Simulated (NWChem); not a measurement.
# Single-point calculation of CH₅O (charge +1)

- system: CH₅O, charge +1, SMILES C[OH2+]
- method: HF/6-31G*, RHF (NWChem 7.3.0)

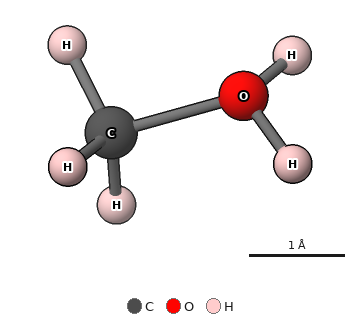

*The structure as given in the input (ball-and-stick view, seen at a tilt).*

Bond lengths as drawn: C–H 1.09 Å, C–O 1.50 Å and H–O 0.97 Å.

**The input**
```
start ch5o
memory total 2200 mb
charge 1

geometry units atomic noautosym nocenter noautoz
  C  -0.58619304 -0.83828251 -0.62946777
  O   0.58449229  0.96130368  1.21547184
  H  -0.02532233 -2.70174144  0.02192082
  H  -2.60914486 -0.55293386 -0.43463701
  H   0.11319459 -0.39703146 -2.50993424
  H   0.11130487  2.72196151  0.96413827
  H   2.41166848  0.80672408  1.37250808
end

basis spherical bse
  * library 6-31G*
end

scf
  thresh 1e-08
  maxiter 80
  print low
end

task scf energy
```

Run on 1 thread of Intel Xeon (Sapphire Rapids), 16 GiB of memory available, shared host.

Launch command:
```bash
nwchem ch5o.nw > ch5o.out
```

**The program's output**
```
Northwest Computational Chemistry Package (NWChem) 7.3.0
             --------------------------------------------------------

           Job information
           ---------------

    nwchem branch   = 7.3.0
    use scalapack   = T
    input           = ch5o.nw
    prefix          = ch5o.
    data base       = ./ch5o.db
    status          = startup
    nproc           =        1

           Memory information
           ------------------

    heap     =     72089598 doubles =      550.0 Mbytes
    stack    =     72089595 doubles =      550.0 Mbytes
    global   =    144179200 doubles =     1100.0 Mbytes (distinct from heap & stack)
    total    =    288358393 doubles =     2200.0 Mbytes
    verify   = yes
    hardfail = no

           Directory information
           ---------------------

  0 permanent = .
  0 scratch   = .

                                NWChem Input Module
                                -------------------

                             Geometry "geometry" -> ""
                             -------------------------

 Output coordinates in a.u. (scale by  1.000000000 to convert to a.u.)

  No.       Tag          Charge          X              Y              Z
 ---- ---------------- ---------- -------------- -------------- --------------
    1 C                    6.0000    -0.58619304    -0.83828251    -0.62946777
    2 O                    8.0000     0.58449229     0.96130368     1.21547184
    3 H                    1.0000    -0.02532233    -2.70174144     0.02192082
    4 H                    1.0000    -2.60914486    -0.55293386    -0.43463701
    5 H                    1.0000     0.11319459    -0.39703146    -2.50993424
    6 H                    1.0000     0.11130487     2.72196151     0.96413827
    7 H                    1.0000     2.41166848     0.80672408     1.37250808

      Atomic Mass
      -----------

      C                 12.000000
      O                 15.994910
      H                  1.007825

 Effective nuclear repulsion energy (a.u.)      46.0000438105

            Nuclear Dipole moment (a.u.)
            ----------------------------
        X                 Y               Z
 ---------------- ---------------- ----------------
     1.1604808300     2.5377132100     5.3609640200

            XYZ format geometry
            -------------------
     7
 geometry
 C                    -0.31020002    -0.44360003    -0.33310002
 O                     0.30930002     0.50870004     0.64320004
 H                    -0.01340000    -1.42970010     0.01160000
 H                    -1.38070010    -0.29260002    -0.23000002
 H                     0.05990000    -0.21010002    -1.32820010
 H                     0.05890000     1.44040010     0.51020004
 H                     1.27620009     0.42690003     0.72630005

 ==============================================================================
                                internuclear distances
 ------------------------------------------------------------------------------
       center one      |      center two      | atomic units |       a.u.
 ------------------------------------------------------------------------------
    2 O                |   1 C                |     2.83069  |     2.83069
    3 H                |   1 C                |     2.05216  |     2.05216
    4 H                |   1 C                |     2.05225  |     2.05225
    5 H                |   1 C                |     2.05426  |     2.05426
    6 H                |   2 O                |     1.84038  |     1.84038
    7 H                |   2 O                |     1.84042  |     1.84042
 ------------------------------------------------------------------------------
                         number of included internuclear distances:          6
 ==============================================================================

 ==============================================================================
                                 internuclear angles
 ------------------------------------------------------------------------------
        center 1       |       center 2       |       center 3       |  degrees
 ------------------------------------------------------------------------------
    2 O                |   1 C                |   3 H                |   104.91
    2 O                |   1 C                |   4 H                |   104.92
    2 O                |   1 C                |   5 H                |   108.62
    3 H                |   1 C                |   4 H                |   111.44
    3 H                |   1 C                |   5 H                |   113.11
    4 H                |   1 C                |   5 H                |   113.12
    1 C                |   2 O                |   6 H                |   114.38
    1 C                |   2 O                |   7 H                |   114.38
    6 H                |   2 O                |   7 H                |   110.32
 ------------------------------------------------------------------------------
                            number of included internuclear angles:          9
 ==============================================================================

 Summary of "ao basis" -> "" (spherical)
 ------------------------------------------------------------------------------
       Tag                 Description            Shells   Functions and Types
 ---------------- ------------------------------  ------  ---------------------
 *                           6-31G*                   on all atoms

                      Basis "ao basis" -> "ao basis" (spherical)
                      -----
  [basis functions not shown]

 Summary of "ao basis" -> "ao basis" (spherical)
 ------------------------------------------------------------------------------
       Tag                 Description            Shells   Functions and Types
 ---------------- ------------------------------  ------  ---------------------
 C                           6-31G*                  6       14   3s2p1d
 O                           6-31G*                  6       14   3s2p1d
 H                           6-31G*                  2        2   2s

                                 NWChem SCF Module
                                 -----------------

  ao basis        = "ao basis"
  functions       =    38
  atoms           =     7
  closed shells   =     9
  open shells     =     0
  charge          =   1.00
  wavefunction    = RHF
  input vectors   = atomic
  output vectors  = ./ch5o.movecs
  use symmetry    = F
  symmetry adapt  = F

 Forming initial guess at       0.0s

 Starting SCF solution at       0.1s

       Final RHF  results
       ------------------

         Total SCF energy =   -115.336368408735
      One-electron energy =   -242.531825072082
      Two-electron energy =     81.195412852879
 Nuclear repulsion energy =     46.000043810468

        Time for solution =      1.2s

 Task  times  cpu:        1.2s     wall:        1.2s
 Total times  cpu:        1.3s     wall:        1.3s
```

**Summary**

```csv
quantity,value
outcome,converged
total energy,−115.336368 hartree
basis functions,38
wall time,1.9 s
peak memory,0.098 GiB
```
